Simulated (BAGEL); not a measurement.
**C2F3N (cyanotrifluoromethane): HF/3-21G (density fitting with qzvpp-jkfit)**

Aim: the energy change on altering one bond length of C2F3N (cyanotrifluoromethane) at HF/3-21G (density fitting with qzvpp-jkfit), from 2 runs. 

The calculation is run with BAGEL 1.2.2.

3 further runs of the same task are left out: 2 that didn't finish, 1 set aside as unsound or not needed.

### Step 1. The system as given

C2F3N: 6 atoms, total charge 0, spin state singlet. SMILES: `N#CC(F)(F)F`. The shape is that of a PBE0-D4/def2-TZVP optimisation.

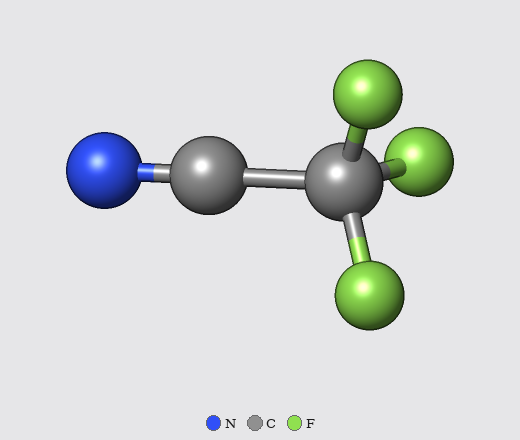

Viewed from a chosen angle; nitrogen blue, carbon grey, fluorine green.

### Step 2. The energy at HF/3-21G (density fitting with qzvpp-jkfit)

calc.json reads:

```json
{ "bagel": [

{
  "title": "molecule",
  "basis": "3-21g",
  "df_basis": "qzvpp-jkfit",
  "angstrom": "true",
  "geometry": [
    { "atom": "N", "xyz": [    1.022100,   -1.705100,    0.893500 ] },
    { "atom": "C", "xyz": [    0.486200,   -0.810600,    0.417800 ] },
    { "atom": "C", "xyz": [   -0.206400,    0.345600,   -0.197200 ] },
    { "atom": "F", "xyz": [   -1.316000,   -0.055800,   -0.802300 ] },
    { "atom": "F", "xyz": [    0.581500,    0.927000,   -1.091500 ] },
    { "atom": "F", "xyz": [   -0.525200,    1.234800,    0.733600 ] }
  ]
},
{
  "title": "hf"
},
{
  "title": "print",
  "file": "orbitals.molden",
  "orbitals": "true"
}

]}
```

Command:

```bash
$ BAGEL_NUM_THREADS=1 BAGEL calc.json > calc.out
```

What it wrote:

```text
* using 1 threads per process

  ===============================================================
  ===============================================================

  *** Geometry ***

  { "atom" : "N", "xyz" : [      1.931489,     -3.222172,      1.688470 ] },
  { "atom" : "C", "xyz" : [      0.918785,     -1.531812,      0.789528 ] },
  { "atom" : "C", "xyz" : [     -0.390039,      0.653089,     -0.372654 ] },
  { "atom" : "F", "xyz" : [     -2.486880,     -0.105447,     -1.516127 ] },
  { "atom" : "F", "xyz" : [      1.098876,      1.751776,     -2.062636 ] },
  { "atom" : "F", "xyz" : [     -0.992484,      2.333434,      1.386303 ] },

  Number of auxiliary basis functions:      458

  Since a DF basis is specified, we compute 2- and 3-index integrals:
    o Being stored without compression. Storage requirement is 0.011 GB

  Number of basis functions:       54
  Number of electrons      :       46

    * METHOD: MOLECULE                             0.15

  *** RHF ***

  === Nuclear Repulsion ===
   232.2706488272

      * DIIS with orbital gradients will be used.

  === RHF iteration (3-21g) ===
      0       -425.82538550          0.03858393           0.04
      1       -425.95421827          0.03195599           0.03
      2       -426.13957900          0.00383388           0.03
      3       -426.14299224          0.00150457           0.03
      4       -426.14369761          0.00021251           0.03
      5       -426.14372684          0.00006601           0.03
      6       -426.14372905          0.00001746           0.03
      7       -426.14372921          0.00000408           0.03
      8       -426.14372921          0.00000268           0.03
      9       -426.14372921          0.00000055           0.03
     10       -426.14372921          0.00000022           0.03
     11       -426.14372921          0.00000003           0.03
     12       -426.14372921          0.00000001           0.03
    * SCF iteration converged.

    * Permanent dipole moment:
           (    0.145158,    -0.242264,     0.128964) a.u.

    * METHOD: HF                                   0.53

    * METHOD: PRINT                                0.01

  ===============================================================
```

It took 0.83 s on 1 thread of Arm Neoverse V1, shared host.

### Step 3. The distorted shape

input.json reads:

```json
{ "bagel" : [

{
  "title" : "molecule",
  "basis" : "3-21g",
  "df_basis" : "qzvpp-jkfit",
  "angstrom" : true,
  "geometry" : [
    { "atom" : "N", "xyz" : [    0.391786,   -2.170216,    1.608934 ] },
    { "atom" : "C", "xyz" : [   -0.144114,   -1.275716,    1.133234 ] },
    { "atom" : "C", "xyz" : [   -0.836714,   -0.119516,    0.518234 ] },
    { "atom" : "F", "xyz" : [   -1.946314,   -0.520916,   -0.086866 ] },
    { "atom" : "F", "xyz" : [    0.581500,    0.927000,   -1.091500 ] },
    { "atom" : "F", "xyz" : [   -1.155514,    0.769684,    1.449034 ] }
  ]
},
{ "title" : "hf" },
{ "title" : "print", "file" : "orbitals.molden", "orbitals" : true }

]}
```

Command:

```bash
$ BAGEL_NUM_THREADS=1 BAGEL input.json > input.out
```

What it wrote:

```text
* using 1 threads per process

  ===============================================================
  ===============================================================

  *** Geometry ***

  { "atom" : "N", "xyz" : [      0.740368,     -4.101114,      3.040445 ] },
  { "atom" : "C", "xyz" : [     -0.272336,     -2.410754,      2.141502 ] },
  { "atom" : "C", "xyz" : [     -1.581160,     -0.225853,      0.979320 ] },
  { "atom" : "F", "xyz" : [     -3.678000,     -0.984389,     -0.164153 ] },
  { "atom" : "F", "xyz" : [      1.098876,      1.751776,     -2.062636 ] },
  { "atom" : "F", "xyz" : [     -2.183605,      1.454492,      2.738277 ] },

  Number of auxiliary basis functions:      458

  Since a DF basis is specified, we compute 2- and 3-index integrals:
    o Being stored without compression. Storage requirement is 0.011 GB

  Number of basis functions:       54
  Number of electrons      :       46

    * METHOD: MOLECULE                             0.15

  *** RHF ***

  === Nuclear Repulsion ===
   205.3271894413

      * DIIS with orbital gradients will be used.

  === RHF iteration (3-21g) ===
      0       -425.38252837          0.04379742           0.04
      1       -424.94265163          0.06044316           0.03
      2       -425.88683624          0.00838096           0.03
      3       -425.90955616          0.00368060           0.03
      4       -425.91323872          0.00101472           0.03
      5       -425.91364976          0.00054475           0.03
      6       -425.91373882          0.00017601           0.03
      7       -425.91375402          0.00005165           0.03
      8       -425.91375690          0.00002884           0.03
      9       -425.91375811          0.00001968           0.03
     10       -425.91375870          0.00001468           0.03
     11       -425.91375926          0.00000670           0.03
     12       -425.91375936          0.00000343           0.03
     13       -425.91375937          0.00000168           0.03
     14       -425.91375937          0.00000079           0.03
     15       -425.91375937          0.00000057           0.03
     16       -425.91375937          0.00000034           0.03
     17       -425.91375937          0.00000019           0.03
     18       -425.91375937          0.00000012           0.03
     19       -425.91375937          0.00000007           0.03
     20       -425.91375937          0.00000005           0.03
     21       -425.91375937          0.00000004           0.03
     22       -425.91375937          0.00000003           0.03
     23       -425.91375937          0.00000002           0.03
     24       -425.91375937          0.00000001           0.03
     25       -425.91375937          0.00000001           0.03
    * SCF iteration converged.

    * Permanent dipole moment:
           (    0.710806,     0.322979,    -0.637303) a.u.

    * METHOD: HF                                   0.98

    * METHOD: PRINT                                0.01

  ===============================================================
```

Wall time 1.3 s (1 thread of Arm Neoverse V1, shared host).

### Step 4. Results

At HF/3-21G (density fitting with qzvpp-jkfit):

| quantity | value |
| --- | --- |
| first shape: total energy | -426.14373 Eh |
| first shape: dipole moment | 0.79 D |
| first shape: HOMO energy | -14.68 eV |
| first shape: LUMO energy | 3.86 eV |
| first shape: HOMO–LUMO gap | 18.54 eV |
| distorted shape: total energy | -425.91376 Eh |
| distorted shape: dipole moment | 2.56 D |
| distorted shape: HOMO energy | -12.18 eV |
| distorted shape: LUMO energy | -1.94 eV |
| distorted shape: HOMO–LUMO gap | 10.24 eV |
| energy change with the C3–F5 bond stretched from 1.326 to 2.387 Å | 6.258 eV |

**Reading.** One bond (distorted shape) is far stretched, which a spin-restricted single reference describes badly; a broken-symmetry solution may lie lower. With the C3–F5 bond stretched from 1.326 to 2.387 Å the energy rises by 6.26 eV (604 kJ/mol). The first shape isn't relaxed at this level, so the change isn't measured from a minimum. A restricted reference can't describe the breaking bond well at this length.
